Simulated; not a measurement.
# States layer by layer in F-CC-F chair monolayer

The density of states of F-CC-F chair monolayer, projected onto the atoms of each layer (PBE-D3(BJ), 66 × 66 k-points in the plane). Symbols along the top name the layers, the dashed line is the valence edge. The brightest or darkest 1 % of values share one colour.

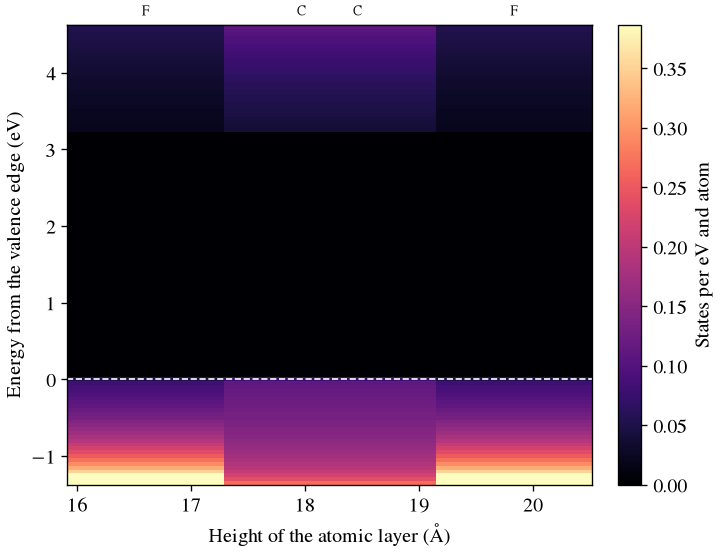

On this mesh of k-points the gap is 3.20 eV, and no layer has states in it. In the top 1 eV of the valence band several layers, among them the F one at 16.6 Å, have the most states per atom (0.13 per eV), in the lowest 1 eV of the conduction band the C layers at 18.0 and 18.5 Å (0.05). The sheet is a model: the run doesn't tell whether it can be made.

Values given without a source come from calculations.

Run time: 1.8 min on 4 threads of Intel Xeon at 2.50GHz (Skylake/Cascade Lake), shared host (SCF, bands and DOS, PBE-D3(BJ), CF, 4 atoms, k-mesh 66×66×1, cutoff 420 eV).
